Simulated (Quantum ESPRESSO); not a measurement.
# Band structure of SrBr₂

A single layer of SrBr₂ with a hexagonal cell, 3.1 Å from its lowest to its highest nuclei, a = 4.601 Å in the plane. The plot shows bands computed with PBE in Quantum ESPRESSO (a plane-wave cutoff of 1034 eV). Dots are the computed points. Zero is the top of the valence band.

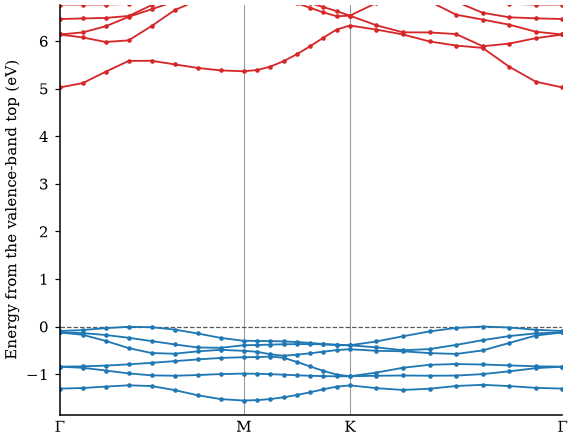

Along this path the valence-band top lies between Γ and K (about 38 % of the way from Γ) and the conduction-band bottom at Γ. That makes an indirect gap of 5.02 eV. Vertical transitions start at 5.12 eV, at Γ. Another maximum, between Γ and M (about 38 % of the way from Γ), lies only 6 meV lower. The top valence bands (5 of them) reach down to −1.0 eV. A gap of 0.2 eV parts them from the next set. Gaps from PBE tend to fall short of measured ones, often by a third or more. The run leaves out spin–orbit coupling, which splits some of these bands by up to a few tenths of an eV.

Wall times in the study that this comes from, which may hold more runs than are used here (Quantum ESPRESSO's pw.x, PBE, SrBr2, 3 atoms, cutoff 76 Ry), all on 4 MPI ranks of Arm Neoverse V2, shared host:

| run | k-mesh | wall time |
| --- | --- | --- |
| SCF | 9×9×1 | 39 s |
| bands at fixed density | – | 25 s |

Each time is that of one step. Some steps read the files of earlier runs, which need not all be listed here.

[This study's Quantum ESPRESSO runs used version 7.5.]
